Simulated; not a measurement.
**Geometry relaxation of Ti (part 1 of 2)**

- system: Ti (2 atoms in the cell)
- method: DFT, PBE, PAW with the program's default frozen-core files, scalar-relativistic, no spin polarisation

The structure was built on a prototype by a generator; it need not be a known phase. It belongs to a series of runs on one base structure; here: bulk cell relaxed. Figures and captions count atoms from 1; the log counts them from 0 in places.

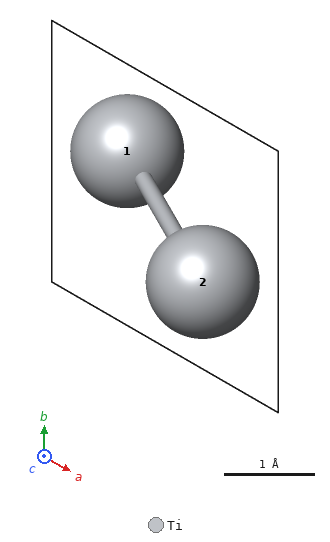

Figure 1. The structure as given in the input (ball-and-stick view of the cell of the calculation, along the c axis; atoms are numbered from 1 in the order of the input). Near neighbours in the crystal (not all of them lie inside the picture): Ti has 12 Ti at 2.90 to 2.92 Å.

**Input file**
```yaml
crystal:
  lattice:
    - [2.9162152113, 0.0, 0.0]
    - [-1.4581076057, 2.5255164559, 0.0]
    - [0.0, 0.0, 4.7242686424]
  atoms:
    - { symbol: Ti, position: [0.3333333333, 0.6666666667, 0.25] }
    - { symbol: Ti, position: [0.6666666667, 0.3333333333, 0.75] }
kpoints:
  mp_grid: { grid: [17, 17, 9] }
scf:
  occupations: { method: fermi_dirac, width: 0.05 }
hamiltonian:
  xc: pbe
  pseudopotentials: { kind: paw }
output:
  forces: true
  stress: true
  write_density: true
  write_potential: true
  elf: true
  volumetric_format: npy
relax:
  f_tol: 0.005
  max_steps: 40
  cell: {}
```

Run as:
```bash
dft run input.yaml --threads 1 --pin off --max-ram 3584MiB --backend cpu --events-out ev --progress --plain --runs-dir out
```

**The program's output**
```
Engine: dft, x86_64-unknown-linux-gnu
Pseudopotentials: kind: paw
Pseudopotential: Ti, paw, valence charge 12, recommended cutoff 420 eV (normal), Ti.paw
Functional definition: PBE
  parameter kappa = 0.804
  parameter beta = 0.06672455060314922
  exchange = pbe_x(kappa = kappa, mu = beta*pi^2/3)
  correlation = pbe_c(beta = beta)
Crystal: 2 atoms, lattice volume = 34.794 Å³
Basis set: ecut = 420 eV, 687 PW (Γ), exchange–correlation on 40×40×64 points (8 copies of the dense FFT grid, shifted against one another)
Bands: 16, of which v1, the nominal top of the filled ones, is band 12 counted from 1 (11 counted from 0)
Symmetry: 24 space group operations
Space group: P63/mmc (ITA 194), of the structure as read, at distance tolerance 3.3e-5 Å
k-points: 165 of 2601
Non-local potential: Ti, projectors of the file, l = 0: 3, l = 1: 2, l = 2: 3, l = 3: 1
PAW form: soft (Blöchl's): semilocal exchange-correlation on the pseudo side does not see the compensation charge
PAW one-centre angular grid: Ti, 590 points (default); XC on 64 Gauss nodes
Initial density: superposition of atomic densities (neutral atoms: chi_scale 0, normalization atom), corrected by the library's trained network
Initial wavefunctions: pseudopotential atomic-orbital guess
Functional: x = pbe(κ = 0.804, μ = 0.2195149727645171), c = pbe(β = 0.06672455060314922)
SCF iter   1: F=—  HF=-4999.338021 eV  |F-HF|=—  |Δ(HF+E_count)|=         —  Δρ=4.46e-3  dr2=2.99e-3  ethr=1.77e-3  ⟨swp⟩=4.1  Hψ=10728  notcnv=0
preconditioner: auto → none  [metal: Δε(μ)=0.015 eV  Ē_g=2.826 eV  σ=0.050 eV  W_gap=0.07  n_scr=8 (ndim 8)  ℏωp=17.8 eV  f_vac=0.000  D(μ)=2.00/eV (n_scr^D=22)  sad-step TF]
SCF iter   2: F=—  HF=-4999.337459 eV  |F-HF|=—  |Δ(HF+E_count)|=   5.61e-4  Δρ=2.32e-3  dr2=8.70e-4  ethr=1.25e-5  ⟨swp⟩=1.0  Hψ=3968  notcnv=0
SCF iter   3: F=—  HF=-4999.337692 eV  |F-HF|=—  |Δ(HF+E_count)|=   2.33e-4  Δρ=2.88e-4  dr2=1.23e-5  ethr=3.63e-6  ⟨swp⟩=2.3  Hψ=3694  notcnv=0
SCF iter   4: F=—  HF=-4999.337744 eV  |F-HF|=—  |Δ(HF+E_count)|=   5.28e-5  Δρ=9.04e-5  dr2=2.46e-6  ethr=5.12e-8  ⟨swp⟩=2.2  Hψ=4410  notcnv=0
iter 5 did not close the SCF: its close was put off for the readings that it lacked (scf_convergence_deferred on its scf_iter line)
SCF iter   5: F=-4999.337744 eV  HF=-4999.337744 eV  |F-HF|=2.42e-9  |Δ(HF+E_count)|=   7.31e-7  Δρ=8.52e-6  dr2=1.51e-8  ethr=1.03e-8  ⟨swp⟩=2.9  Hψ=5050  notcnv=0
SCF iter   6: F=-4999.337744 eV  HF=-4999.337744 eV  |F-HF|=1.09e-11  |Δ(HF+E_count)|=   5.95e-9  Δρ=6.79e-7  dr2=9.10e-11  ethr=6.30e-11  ⟨swp⟩=4.0  Hψ=12539  notcnv=0
SCF 1 converged in 6 iterations: F = -4999.337744 eV  dr2 = 9.10e-11
  greatest PAW one-centre occupation: 0.999 electrons in one spin orbital (limit 2), on the Ti atom at site 1 (counted from 0), in its partial waves of l = 0
relax step   1: F+E_penalty+E_count = -4999.33774376 eV  Δ(F+E_penalty+E_count) = +0.000e0 eV  max|allowed force component| = 7.401e-17 eV/Å  Δτ_max = 0.0000 Å  P = -0.025 GPa  Ω = 34.794 Å³  (6 SCF iters, dr2 threshold 1.00e-7 eV, accepted)
Crystal: 2 atoms, lattice volume = 34.791 Å³
Initial density: handed on by an earlier stage of this run
Initial wavefunctions: those handed on with the density
iter 1 solved again at ethr=4.43e-7 eV; its pass at ethr=3.10e-3 eV (dr2=1.06e-4 eV) is discarded
SCF iter   1: F=—  HF=-4999.342331 eV  |F-HF|=—  |Δ(HF+E_count)|=         —  Δρ=9.02e-4  dr2=1.14e-4  ethr=4.43e-7  ⟨swp⟩=2.2  Hψ=19962  notcnv=0
preconditioner: auto → none  [metal: Δε(μ)=0.004 eV  Ē_g=2.823 eV  σ=0.050 eV  W_gap=0.02  n_scr=8 (ndim 8)  ℏωp=17.8 eV  f_vac=0.000  D(μ)=1.96/eV (n_scr^D=22)]
SCF iter   2: F=—  HF=-4999.342344 eV  |F-HF|=—  |Δ(HF+E_count)|=   1.33e-5  Δρ=4.38e-4  dr2=1.81e-5  ethr=4.43e-7  ⟨swp⟩=1.0  Hψ=2640  notcnv=0
SCF iter   3: F=—  HF=-4999.342353 eV  |F-HF|=—  |Δ(HF+E_count)|=   8.51e-6  Δρ=5.46e-5  dr2=2.21e-7  ethr=7.52e-8  ⟨swp⟩=2.1  Hψ=3095  notcnv=0
iter 4 did not close the SCF: its close was put off for the readings that it lacked (scf_convergence_deferred on its scf_iter line)
SCF iter   4: F=-4999.342353 eV  HF=-4999.342353 eV  |F-HF|=1.75e-9  |Δ(HF+E_count)|=   2.80e-7  Δρ=8.44e-6  dr2=1.02e-8  ethr=9.21e-10  ⟨swp⟩=3.0  Hψ=4970  notcnv=0
iter 5 did not close the SCF: its close was put off for the readings that it lacked (scf_convergence_deferred on its scf_iter line)
SCF iter   5: F=-4999.342353 eV  HF=-4999.342353 eV  |F-HF|=1.21e-9  |Δ(HF+E_count)|=   4.96e-9  Δρ=2.25e-6  dr2=1.46e-9  ethr=4.23e-11  ⟨swp⟩=2.0  Hψ=4243  notcnv=0
SCF iter   6: F=-4999.342353 eV  HF=-4999.342353 eV  |F-HF|=3.64e-12  |Δ(HF+E_count)|=  4.15e-10  Δρ=1.83e-7  dr2=6.32e-12  ethr=6.06e-12  ⟨swp⟩=3.4  Hψ=12537  notcnv=0
SCF 2 converged in 6 iterations: F = -4999.342353 eV  dr2 = 6.32e-12
relax step   2: F+E_penalty+E_count = -4999.34235315 eV  Δ(F+E_penalty+E_count) = -4.609e-3 eV  max|allowed force component| = 1.295e-16 eV/Å  Δτ_max = 0.0000 Å  P = -0.010 GPa  Ω = 34.791 Å³  energy of the carried Pulay correction = +3.240e-6 eV  (6 SCF iters, dr2 threshold 2.00e-7 eV, accepted)
Initial wavefunctions: pseudopotential atomic-orbital guess (no wavefunctions were taken with the density)
iter 1 solved again at ethr=9.36e-10 eV; its pass at ethr=3.10e-3 eV (dr2=2.25e-7 eV) is discarded
SCF iter   1: F=—  HF=-4999.342333 eV  |F-HF|=—  |Δ(HF+E_count)|=         —  Δρ=8.62e-5  dr2=6.53e-8  ethr=9.36e-10  ⟨swp⟩=3.0  Hψ=18715  notcnv=0
preconditioner: auto → none  [metal: Δε(μ)=0.006 eV  Ē_g=2.823 eV  σ=0.050 eV  W_gap=0.03  n_scr=8 (ndim 8)  ℏωp=17.8 eV  f_vac=0.000  D(μ)=1.96/eV (n_scr^D=22)]
SCF iter   2: F=—  HF=-4999.342343 eV  |F-HF|=—  |Δ(HF+E_count)|=   9.87e-6  Δρ=4.30e-5  dr2=1.58e-8  ethr=2.72e-10  ⟨swp⟩=1.1  Hψ=2744  notcnv=0
SCF iter   3: F=—  HF=-4999.342345 eV  |F-HF|=—  |Δ(HF+E_count)|=   1.57e-6  Δρ=1.17e-6  dr2=2.29e-10  ethr=6.59e-11  ⟨swp⟩=1.1  Hψ=2683  notcnv=0
iter 4 did not close the SCF: its close was put off for the readings that it lacked (scf_convergence_deferred on its scf_iter line)
SCF iter   4: F=-4999.342345 eV  HF=-4999.342345 eV  |F-HF|=3.91e-11  |Δ(HF+E_count)|=  3.85e-10  Δρ=3.63e-7  dr2=9.93e-12  ethr=1.00e-12  ⟨swp⟩=2.7  Hψ=4780  notcnv=0
iter 5 did not close the SCF: its close was put off for the readings that it lacked (scf_convergence_deferred on its scf_iter line)
SCF iter   5: F=-4999.342345 eV  HF=-4999.342345 eV  |F-HF|=9.09e-13  |Δ(HF+E_count)|=  4.09e-11  Δρ=6.67e-8  dr2=8.92e-13  ethr=1.00e-12  ⟨swp⟩=1.0  Hψ=2640  notcnv=0
iter 6 did not close the SCF: its close was put off for the readings that it lacked (scf_convergence_deferred on its scf_iter line)
SCF iter   6: F=-4999.342345 eV  HF=-4999.342345 eV  |F-HF|=0.00e0  |Δ(HF+E_count)|=    0.00e0  Δρ=1.61e-8  dr2=2.83e-14  ethr=1.00e-12  ⟨swp⟩=1.0  Hψ=2640  notcnv=0
iter 7 did not close the SCF: its close was put off for the readings that it lacked (scf_convergence_deferred on its scf_iter line)
SCF iter   7: F=-4999.342345 eV  HF=-4999.342345 eV  |F-HF|=1.82e-12  |Δ(HF+E_count)|=  1.82e-12  Δρ=1.80e-9  dr2=3.70e-16  ethr=1.00e-12  ⟨swp⟩=1.0  Hψ=2640  notcnv=0
SCF iter   8: F=-4999.342345 eV  HF=-4999.342345 eV  |F-HF|=0.00e0  |Δ(HF+E_count)|=  1.82e-12  Δρ=1.64e-10  dr2=3.58e-18  ethr=1.00e-12  ⟨swp⟩=1.6  Hψ=6277  notcnv=0
SCF 3 converged in 8 iterations: F = -4999.342345 eV  dr2 = 3.58e-18
relax step   3: F+E_penalty+E_count = -4999.34234468 eV  Δ(F+E_penalty+E_count) = +8.465e-6 eV  max|allowed force component| = 1.295e-16 eV/Å  Δτ_max = 0.0000 Å  P = -0.009 GPa  Ω = 34.791 Å³  stress off target by 1.70e-2 GPa  SCF on the basis re-selected at this cell (its energy is not comparable with the rows above)  (8 SCF iters)
```

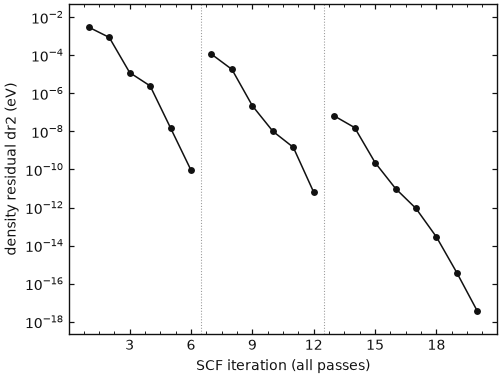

Figure 2. Convergence of the self-consistent field: density residual dr2 against the SCF iteration. The dotted lines part the SCF passes of the relaxation: geometry steps, rejected trials and re-solves on a re-selected basis. The passes take 6, 6 and 8 iterations.

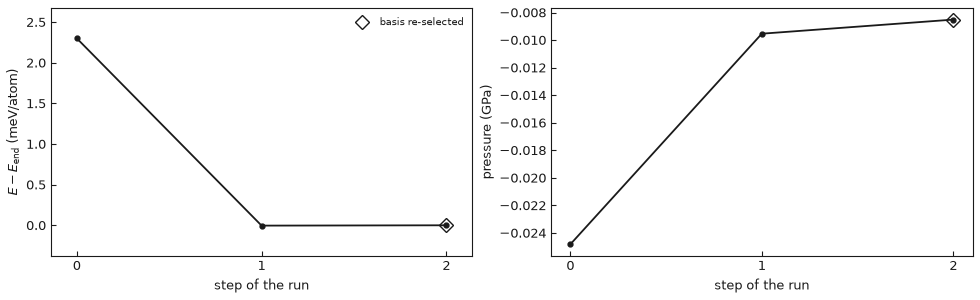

Figure 3. Progress of the relaxation, step by step (the first geometry is step 0 here and step 1 in the log).

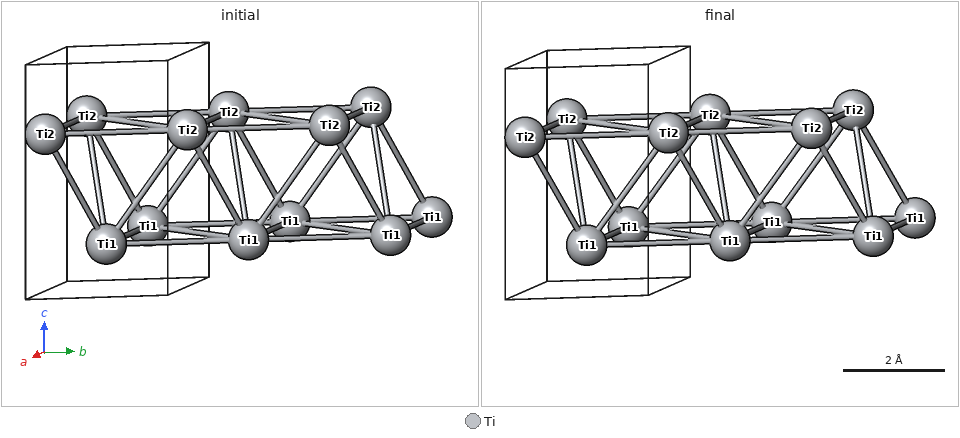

Figure 4. Before (left) and after (right) the relaxation, at one scale (ball-and-stick view of the cell of the calculation, repeated 2 × 3 × 1, seen slightly off an axis). No atom moves by more than 0.005 Å relative to the cell. The drawn cell changes at constant volume: a = b 2.916 → 2.940 Å (+0.8 %), c 4.724 → 4.648 Å (−1.6 %). Among the contacts that change: Ti1–Ti1 2.916 → 2.940 Å, Ti1–Ti2 2.901 → 2.878 Å. The space group stays P6_3/mmc (No. 194). After 1 geometry step the energy has fallen by 2.3 meV per atom. All forces vanish by symmetry, so only the cell relaxes. The pressure goes from −0.02 to −0.01 GPa. A last SCF at the same geometry on a re-selected plane-wave basis shifts the energy by +0.0 meV per atom. (Atoms are counted from 1 in the order of the input.)

```
basis re-selected at this cell: Δ(F+E_penalty+E_count) = +8.465e-6 eV, ΔP = +0.001 GPa vs the last step (what re-selecting the basis moved, of the pressure what is left beyond the Pulay correction that the steps carried, after the strain that the cell walked since its last selection, with what the two solves' SCF thresholds leave and, on support functions, any second-order correction that the steps lacked; it is no measure of the basis error at this ecutwfc). This SCF's stress stands 1.70e-2 GPa from its target on what of the cell is left free (relax.cell.stress_tol is 5.00e-2 GPa) and its largest allowed force component is 1.30e-16 eV/Å (relax.f_tol is 5.00e-3 eV/Å): within both
SCF converged after 8 iterations
Free energy (F): -4999.342345 eV
Harris-Foulkes:  -4999.342345 eV  (|F-HF|=0.00e0)
Internal energy: -4999.325506 eV  (E = F + TS)
E sigma→0 (E₀):  -4999.333925 eV
Entropy (-TS):   -0.016839 eV (-8.419 meV/atom)
Fermi energy:    13.360413 eV
```

The run behind this (2 atoms in its input) took 7.6 s on one thread of Intel Xeon 6975P-C (Granite Rapids), with a peak memory of 0.44 GiB. The host was shared, and the program was a development build.
